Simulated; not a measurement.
In doubt: masses and optical values from hybrid runs of this build are listed as unsure (in some of the runs), which bears on the screening that GW takes from such a start.

System: BP (honeycomb bilayer).

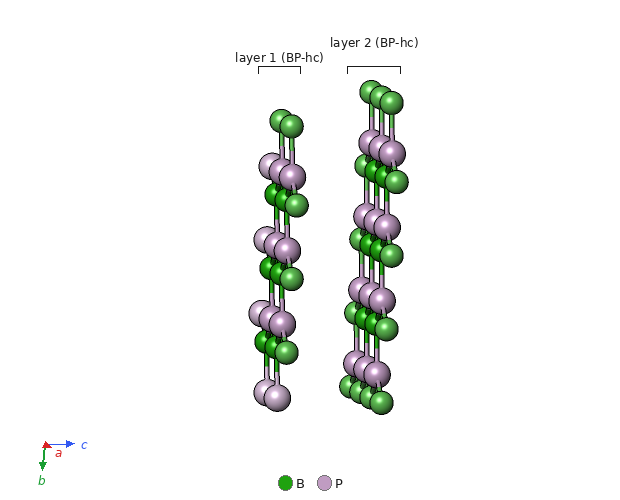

The structure (boron green, phosphorus pink). 2×3×1 cells are drawn. Some periodic images of atoms are drawn too.

The cell holds 4 atoms: 2 B and 2 P. Its edges and angles: a = 3.192 Å, b = 3.192 Å, c = 30.200 Å, α = 90.0°, β = 90.0°, γ = 120.0°. Regions: layer 1 (BP-hc), 2 atoms (1 B and 1 P); layer 2 (BP-hc), 2 atoms (1 B and 1 P). Vacuum lies along c.

```xyz
4
Lattice="3.1918 0.0000 0.0000 -1.5959 2.7641 0.0000 0.0000 0.0000 30.2000" Properties=species:S:1:pos:R:3
B     0.0000    1.8428   13.3623
P     1.5959    0.9214   13.3922
B     1.5959    0.9214   16.8156
P     0.0000    0.0000   16.8377
```

The structure was relaxed with PBEsol-D3(BJ). The runs that relaxed it are not among those shown.

Gaps computed with an electronic-structure code without a self-energy: HSE06 1.07 eV.

Q: What gap should G0W0 on HSE06 give (6×6×1 mesh, 182 empty bands, screening to 45 eV, PAW set soft_1 files)?

About 1.45 eV: on its mesh the run moves the gap from 1.07 eV by +0.39 eV. Bands and cutoff are finite, so the gap is not at the basis limit. The miss can reach some tenths of an eV and take either sign; the mesh is an error of its own. The mesh in the plane is coarse for a sheet; gap and any exciton binding can still move on denser ones.

What the underlying runs cost (HSE06, BP, 4 atoms, k-mesh 6×6×1, cutoff 420 eV), all on 4 threads of Intel Xeon 6975P-C (Granite Rapids), shared host:

| run | empty bands | screening cutoff | frequencies | wall time |
| --- | --- | --- | --- | --- |
| SCF and bands | – | – | – | 18 s |
| G0W0 | 182 | 45 eV | contour deformation | 51 s |

[Paths, hosts, dates, memory and timing lines, banners, echoed tables and standing remarks are left out of the program output.]

[Logs are printed without paths, hosts, clocks, repeated set-up lines and the standing remarks that a program may print on its own settings, such as how far it seeks lower states.]

[Runs of the session that timed out or met a known fault of the program may be left out.]

[Cells called generated may have been cut or substituted from an entry of the Crystallography Open Database or the Materials Project.]

[Hosts, paths, dates, database ids (printed as entryN), source tags and the programs' standing remarks are cut or masked in the printed files.]
